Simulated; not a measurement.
## Electronic structure of F$_{3}$HOTi in real space

```yaml
atoms:
  - { symbol: Ti, position_ang: [0.0449, 0.5637, 0.1809] }
  - { symbol: F, position_ang: [-0.7385, -1.3959, -0.1959] }
  - { symbol: O, position_ang: [1.4218, 0.1275, -0.5262] }
  - { symbol: H, position_ang: [-0.0022, -1.7812, -0.6279] }
  - { symbol: F, position_ang: [-0.9114, 1.7246, -0.7806] }
  - { symbol: F, position_ang: [0.1855, 0.7613, 1.9495] }
```

The product side of a reaction path; geometry: PBE0-D4/def2-TZVP.

Method: RKS PBE0-D4/def2-TZVPP.

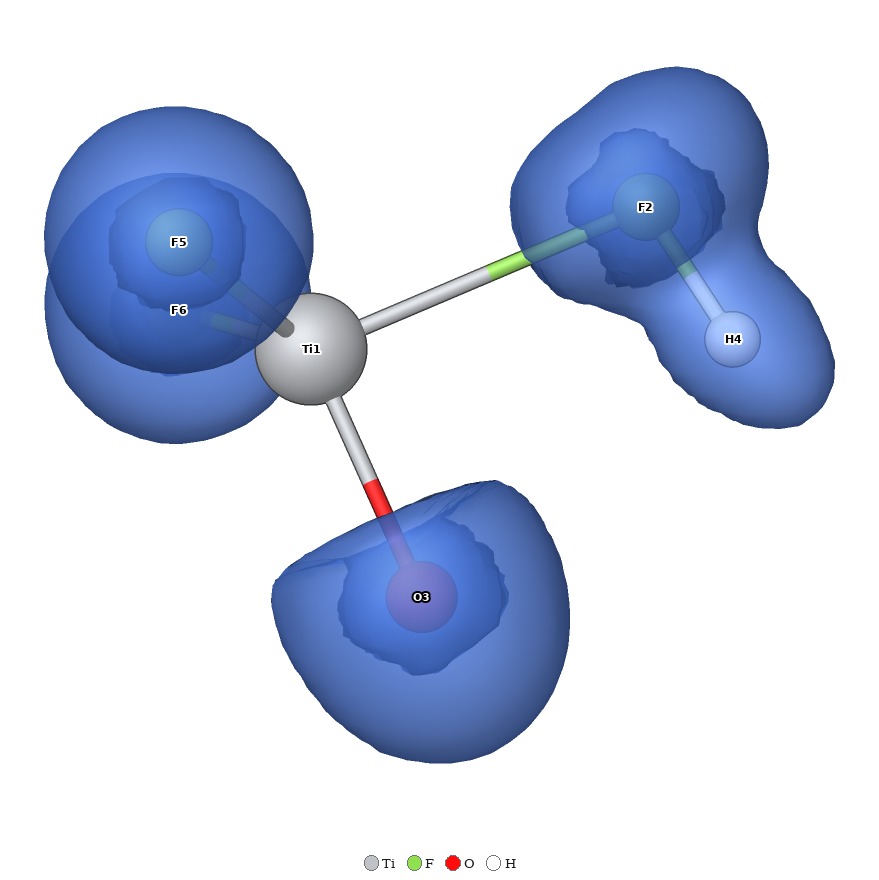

Figure 1. Isosurface of the electron localisation function at 0.75 (blue), seen from one side. Core shells and regions of very low density are left out.

Describe the localisation domains.

At this value the surface marks out two regions wrapped around F (the valence shell of each), one region wrapped around O (its valence shell) and one joined region spread over several atoms (F, H), in which their bonds and any lone pairs are merged. Profiles from the grid: Ti–O (1.61 Å): the ELF peaks at about 0.80 in the valence shell of O, 0.5 Å from its nucleus, and drops to about 0.40 between the two atoms. Ti–F (1.79 Å): the ELF peaks at about 0.85 in the valence shell of F, 0.5 Å from its nucleus, and drops to about 0.25 between the two atoms.

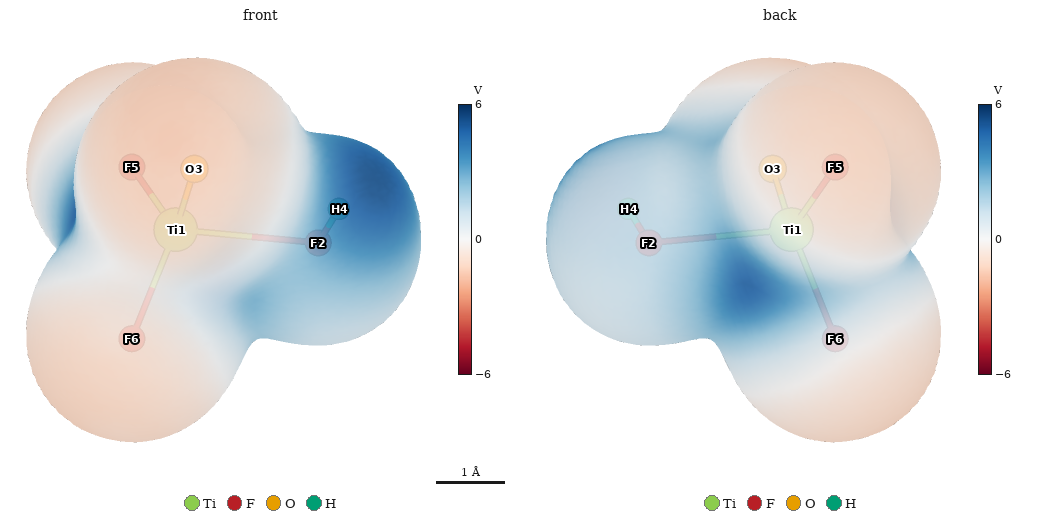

Figure 2. The electrostatic potential painted on the density surface at 0.002 e/bohr³, seen from the front and from behind; red is negative and blue positive.

Which sites attract a positive test charge, and which a negative one?

A positive charge is drawn to the negative regions and a negative charge to the positive ones. The most negative region (about −1.4 V) lies over O3, the most positive (about +5.1 V) over H4. O3 is a likely acceptor of a hydrogen bond.

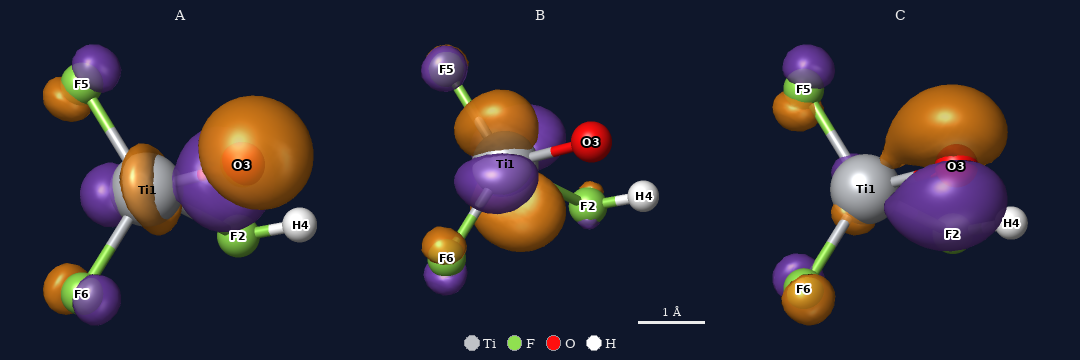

Figure 3. Three frontier orbitals at ±0.2 Å⁻³ᐟ² (orange and purple are the two phases), in no order.

Which picture is the HOMO−1, the HOMO and the LUMO?

A is the HOMO−1 (−9.75 eV). It lies mainly on O3 (about 65 %) and Ti1 (about 20 %). C is the HOMO (−9.41 eV). It lies mainly on O3 (about 70 %), Ti1 (about 15 %), F5 (about 5 %) and F6 (about 5 %); largely a lone pair of O3. B is the LUMO (−2.06 eV). By Hirshfeld shares it lies mainly on Ti1 (about 80 %), F5 (about 5 %) and F6 (about 5 %).

What is the HOMO–LUMO gap?

7.35 eV between the orbital energies.

A run of the PBE0-D4/def2-TZVPP calculation behind this (6 atoms in its input) took 4 s (wall time) on 4 threads of Intel Xeon at 2.5 GHz. Command: `dft run in.yaml --threads 4 --pin off --events-out ev --progress --plain --max-ram 9574MiB`. The host was shared with other jobs. The program was a development build.
